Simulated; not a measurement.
# CH₉NSi: nudged elastic band (part 2 of 2)

The same run, continued: CH₉NSi; RKS PBE/6-31G*. It belongs to a series of runs on one base structure; here: band between the two ends.

Geometry of the input (Å):
```
Si -0.4107  0.3062  0.0212
N  0.2142  -0.1202  1.6089
H  -0.4628  -0.4313  2.3098
H  0.8557  0.5471  2.0419
H  0.7743  0.8145  -0.7516
H  -1.4509  1.4075  0.0013
C  -1.1604  -1.2256  -0.7832
H  -2.0154  -1.6101  -0.1989
H  -1.5304  -0.9924  -1.7975
H  -0.4109  -2.0314  -0.8615
H  2.1571  -2.7877  2.2093
H  1.7298  -2.1989  2.0047
```

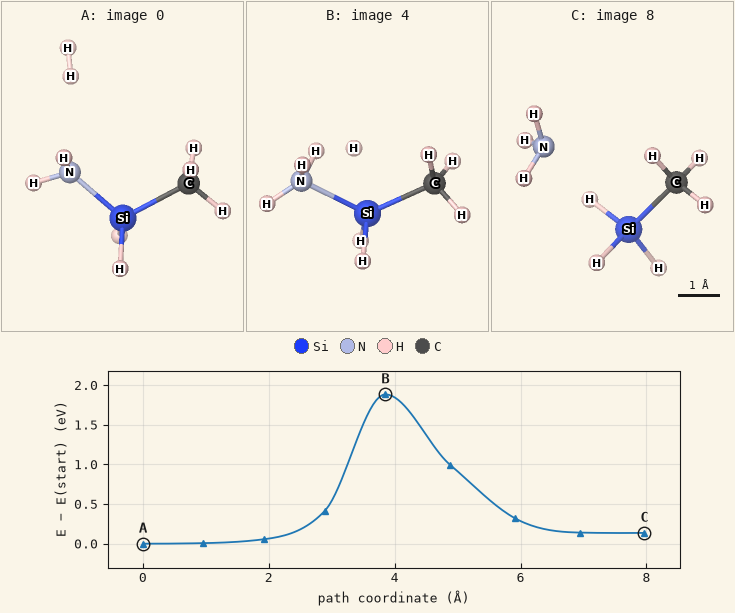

**Figure 1.** Images of the last band (counted from 0; ball-and-stick, seen on its broad side) above the energy along the path; the line is a cubic interpolation that uses the forces. The highest image is number 4, 1.884 eV above the start and 1.748 eV above the end (the climbing image); the end lies 0.136 eV above the start. The path is 7.97 Å long. The band converged in 22 iterations.

```
Total energy: -10540.91279587 eV, -387.3714003611 hartree
Atom 0 at     0.066127    -0.184083     0.133026 Å, force    -0.006433     0.001543     0.000182 eV/Å
Atom 1 at     0.285519    -0.224504     2.050201 Å, force     0.021760     0.005596    -0.007679 eV/Å
Atom 2 at    -0.551432    -0.492286     2.586029 Å, force     0.003046    -0.007812    -0.004162 eV/Å
Atom 3 at     0.705104     0.613760     2.477319 Å, force    -0.008250     0.002921     0.004709 eV/Å
Atom 4 at     1.283010     0.356405    -0.552639 Å, force     0.000298    -0.001559     0.001098 eV/Å
Atom 5 at    -0.838523     1.052209     0.166279 Å, force     0.000679     0.000667    -0.001456 eV/Å
Atom 6 at    -1.039660    -1.464096    -0.722527 Å, force     0.000746     0.002757    -0.001880 eV/Å
Atom 7 at    -1.671681    -1.973888     0.026642 Å, force    -0.000202    -0.000925     0.001756 eV/Å
Atom 8 at    -1.713360    -0.973507    -1.446156 Å, force     0.000443    -0.000561     0.000649 eV/Å
Atom 9 at    -0.437970    -2.236964    -1.224129 Å, force    -0.000119    -0.000851    -0.000122 eV/Å
Atom 10 at     1.216106    -1.648795     0.638133 Å, force    -0.001331     0.001385     0.002752 eV/Å
Atom 11 at     0.986659    -1.146453     1.672227 Å, force    -0.010636    -0.003160     0.004152 eV/Å
Dipole moment:    -0.247995     0.150194     0.518747 e Å
this run last wrote the band of iteration 22 to [file]; this run last wrote the band within `neb.f_tol` of iteration 21 to [file]
```

**The last band as extended XYZ (Å, eV, eV/Å)**
```
12
Properties=species:S:1:pos:R:3:forces:R:3 image=0 energy=-10542.79645
Si   -0.4107    0.3062    0.0212    0.0105   0.0199   0.0049
N     0.2142   -0.1202    1.6089   -0.0232  -0.0080  -0.0022
H    -0.4628   -0.4313    2.3098    0.0113   0.0068  -0.0106
H     0.8557    0.5471    2.0419    0.0040   0.0050  -0.0004
H     0.7743    0.8145   -0.7516   -0.0139  -0.0054   0.0077
H    -1.4509    1.4075    0.0013    0.0146  -0.0188   0.0013
C    -1.1604   -1.2256   -0.7832   -0.0099  -0.0235  -0.0168
H    -2.0154   -1.6101   -0.1989    0.0186   0.0062  -0.0144
H    -1.5304   -0.9924   -1.7975    0.0075  -0.0051   0.0260
H    -0.4109   -2.0314   -0.8615   -0.0200   0.0236   0.0029
H     2.1571   -2.7877    2.2093   -0.0189   0.0267  -0.0085
H     1.7298   -2.1989    2.0047    0.0195  -0.0274   0.0101
12
Properties=species:S:1:pos:R:3:forces:R:3 image=1 energy=-10542.78947
Si   -0.3480    0.2804    0.0821   -0.0024   0.0016  -0.0009
N     0.0985   -0.0375    1.7518    0.0015  -0.0001  -0.0019
H    -0.6547   -0.2671    2.4039    0.0030  -0.0016  -0.0007
H     0.7291    0.6339    2.1942    0.0019  -0.0002  -0.0024
H     0.9285    0.6760   -0.6042   -0.0039   0.0046  -0.0030
H    -1.3271    1.4149   -0.1295   -0.0047   0.0005   0.0022
C    -1.0877   -1.2853   -0.6652   -0.0009   0.0013  -0.0010
H    -1.9769   -1.6170   -0.1011   -0.0030   0.0027  -0.0034
H    -1.4028   -1.1119   -1.7084    0.0022   0.0003  -0.0028
H    -0.3525   -2.1067   -0.6531   -0.0012   0.0008   0.0020
H     2.0652   -2.7535    1.5843    0.0040  -0.0057   0.0082
H     1.6185   -2.1485    1.6495    0.0035  -0.0041   0.0037
12
Properties=species:S:1:pos:R:3:forces:R:3 image=2 energy=-10542.74035
Si   -0.2409    0.1988    0.1539   -0.0182   0.0179  -0.0052
N     0.0370   -0.0605    1.8704   -0.0064   0.0026  -0.0131
H    -0.7782   -0.2381    2.4609   -0.0097   0.0080  -0.0079
H     0.6537    0.6048    2.3412    0.0003  -0.0087  -0.0034
H     1.1173    0.4489   -0.4380   -0.0173   0.0243  -0.0022
H    -1.0908    1.4026   -0.1837   -0.0230   0.0165  -0.0076
C    -1.0558   -1.3339   -0.5938   -0.0044   0.0117   0.0029
H    -1.8226   -1.7520    0.0814   -0.0168   0.0226   0.0008
H    -1.5525   -1.0824   -1.5460    0.0105  -0.0084  -0.0138
H    -0.3139   -2.1258   -0.7862    0.0043   0.0070   0.0329
H     1.8808   -2.4549    1.0523    0.0497  -0.0520   0.0233
H     1.4559   -1.9297    1.3920    0.0310  -0.0414  -0.0068
12
Properties=species:S:1:pos:R:3:forces:R:3 image=3 energy=-10542.38536
Si   -0.1178    0.0514    0.2131   -0.1866   0.2276   0.0785
N     0.1271   -0.1142    1.9643   -0.1342   0.1030  -0.0840
H    -0.6710   -0.3713    2.5465   -0.0809   0.0573  -0.0359
H     0.6588    0.6313    2.4199   -0.0647   0.0155  -0.0402
H     1.2271    0.2921   -0.4217   -0.0782  -0.0308   0.1201
H    -0.9379    1.2742   -0.0542   -0.1221   0.2043  -0.1832
C    -1.0258   -1.4030   -0.6217    0.0098   0.0620   0.0949
H    -1.6832   -1.9472    0.0772   -0.0095   0.0191   0.0505
H    -1.6712   -0.9859   -1.4158    0.0312  -0.0133   0.0346
H    -0.3566   -2.1454   -1.0889    0.0770   0.0967   0.1255
H     1.5022   -2.0063    0.7940    0.2853  -0.3248   0.1232
H     1.2382   -1.5979    1.3919    0.2729  -0.4166  -0.2840
12
Properties=species:S:1:pos:R:3:forces:R:3 image=4 energy=-10540.91277
Si    0.0661   -0.1841    0.1330   -0.0064   0.0015   0.0002
N     0.2855   -0.2245    2.0502    0.0218   0.0056  -0.0077
H    -0.5514   -0.4923    2.5860    0.0030  -0.0078  -0.0042
H     0.7051    0.6138    2.4773   -0.0083   0.0029   0.0047
H     1.2830    0.3564   -0.5526    0.0003  -0.0016   0.0011
H    -0.8385    1.0522    0.1663    0.0007   0.0007  -0.0015
C    -1.0397   -1.4641   -0.7225    0.0007   0.0028  -0.0019
H    -1.6717   -1.9739    0.0266   -0.0002  -0.0009   0.0018
H    -1.7134   -0.9735   -1.4462    0.0004  -0.0006   0.0006
H    -0.4380   -2.2370   -1.2241   -0.0001  -0.0009  -0.0001
H     1.2161   -1.6488    0.6381   -0.0013   0.0014   0.0028
H     0.9867   -1.1465    1.6722   -0.0106  -0.0032   0.0042
12
Properties=species:S:1:pos:R:3:forces:R:3 image=5 energy=-10541.80438
Si    0.2262   -0.2752   -0.0542    0.1121  -0.0691  -0.1307
N     0.2378   -0.3292    2.2384   -0.0092  -0.0493   0.1221
H    -0.6192   -0.5019    2.7737   -0.0399   0.0002   0.1341
H     0.7048    0.5026    2.6186   -0.0190  -0.0510   0.0870
H     1.1819    0.3940   -1.0186   -0.0741   0.0186  -0.3604
H    -0.6178    0.9573    0.2869    0.1526  -0.0647   0.0660
C    -1.0448   -1.4554   -0.8307   -0.0098  -0.0109  -0.0697
H    -1.6450   -1.9365   -0.0360    0.0080   0.0237  -0.0212
H    -1.7431   -0.9422   -1.5100   -0.0251  -0.0030  -0.0447
H    -0.5154   -2.2569   -1.3699   -0.0644  -0.0422  -0.0792
H     1.2513   -1.3460    0.4160    0.0289   0.2180  -0.1479
H     0.8733   -1.1327    2.2901   -0.0601   0.0296   0.4445
12
Properties=species:S:1:pos:R:3:forces:R:3 image=6 energy=-10542.47585
Si    0.3132   -0.2156   -0.3120    0.0421   0.0257  -0.1176
N     0.0911   -0.5078    2.4210   -0.0649  -0.0705   0.0836
H    -0.6562   -0.6195    3.1131   -0.0225  -0.0328   0.1519
H     0.5855    0.3615    2.6584   -0.0633  -0.0457   0.0102
H     1.0066    0.3286   -1.5373   -0.0781  -0.0413  -0.2420
H    -0.2717    1.0107    0.3240    0.1569   0.0236  -0.0011
C    -1.0383   -1.4266   -0.8591    0.0062  -0.0003  -0.0108
H    -1.5811   -1.8537   -0.0004    0.0298   0.0313   0.0256
H    -1.7687   -0.9212   -1.5126   -0.0083  -0.0076  -0.0037
H    -0.5868   -2.2555   -1.4296   -0.0267  -0.0161  -0.0142
H     1.4280   -0.9595    0.3688    0.0824   0.1750  -0.0142
H     0.7682   -1.2635    2.5701   -0.0535  -0.0414   0.1321
12
Properties=species:S:1:pos:R:3:forces:R:3 image=7 energy=-10542.65642
Si    0.4213   -0.1217   -0.5861    0.0022   0.0022  -0.0061
N    -0.0662   -0.7342    2.5714   -0.0028  -0.0039   0.0058
H    -0.7736   -0.7843    3.3146   -0.0022  -0.0037   0.0038
H     0.3964    0.1747    2.6907   -0.0066  -0.0040   0.0003
H     0.9210    0.3166   -1.9403   -0.0017  -0.0009  -0.0096
H     0.0008    1.1281    0.1329    0.0061   0.0025  -0.0049
C    -0.9987   -1.3502   -0.7992    0.0007   0.0009   0.0020
H    -1.3589   -1.6576    0.1948    0.0051   0.0041   0.0041
H    -1.8331   -0.8942   -1.3580   -0.0009  -0.0003   0.0029
H    -0.6665   -2.2444   -1.3530   -0.0011  -0.0006   0.0023
H     1.6031   -0.7204    0.1228    0.0040   0.0055  -0.0050
H     0.6444   -1.4347    2.8137   -0.0028  -0.0017   0.0045
12
Properties=species:S:1:pos:R:3:forces:R:3 image=8 energy=-10542.66064
Si    0.5147   -0.1538   -0.6989    0.0033   0.0055   0.0042
N    -0.1646   -0.8027    2.6486    0.0113   0.0063   0.0085
H    -0.6323   -1.2830    3.4272    0.0123   0.0001  -0.0063
H    -0.1534    0.1920    2.9039   -0.0006  -0.0073  -0.0060
H     0.9934    0.2049   -2.0821   -0.0031  -0.0024   0.0062
H     0.2438    1.1400    0.0171    0.0012  -0.0026  -0.0025
C    -1.0173   -1.2542   -0.7693   -0.0024  -0.0063  -0.0022
H    -1.3234   -1.4766    0.2661    0.0019   0.0036  -0.0106
H    -1.8473   -0.7502   -1.2927    0.0045  -0.0053   0.0061
H    -0.8042   -2.2010   -1.2937   -0.0045   0.0061   0.0010
H     1.6633   -0.8350   -0.0071    0.0000   0.0004  -0.0046
H     0.8173   -1.1025    2.6854   -0.0239   0.0018   0.0063
```

**Summary**

| quantity | value |
| --- | --- |
| outcome | converged |
| highest image above the start | 1.884 eV |
| highest image above the end | 1.748 eV |
| hardware | 1 thread of Intel Xeon (Sapphire Rapids), 16 GiB of memory available, shared host |
| wall time | 3.5 min |
| peak memory | 0.13 GiB |

Whether the highest image is a saddle point, and of what order, was not checked.
